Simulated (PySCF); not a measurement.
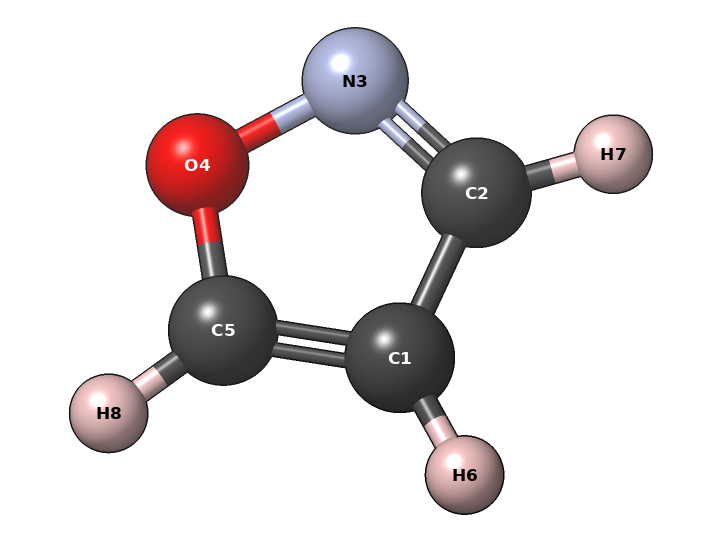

Computed geometry: GFN2-xTB optimisation. No frequency run is at hand to confirm it as a minimum. Level of theory: B3LYP/pcJ-1 indirect spin-spin coupling, non-relativistic, gas phase (PySCF 2.14.0). Isotopes: 13C, 1H, 15N, 17O.

Give the spin–spin coupling constants of these pairs, with the number of bonds between them: C1/H6, C1/C5, C2/N3, C5/H8, C1/H7, C2/O4, C2/C5, N3/C5, O4/H8, N3/H6, O4/H7, C5/H7.

| pair | bonds apart | J (Hz) |
| --- | --- | --- |
| C1, H6 | 1 | 189.4 |
| C1, C5 | 1 | 77.0 |
| C2, N3 | 1 | 4.4 |
| C5, H8 | 1 | 210.8 |
| C1, H7 | 2 | 10.6 |
| C2, O4 | 2 | 6.0 |
| C2, C5 | 2 | 2.3 |
| N3, C5 | 2 | 2.2 |
| O4, H8 | 2 | −21.3 |
| N3, H6 | 3 | −1.2 |
| O4, H7 | 3 | −8.9 |
| C5, H7 | 3 | 4.2 |

Cost: the B3LYP/pcJ-1 indirect spin-spin coupling run behind this (8 atoms in its input) took 17 s (wall time) on one thread (processor not recorded).
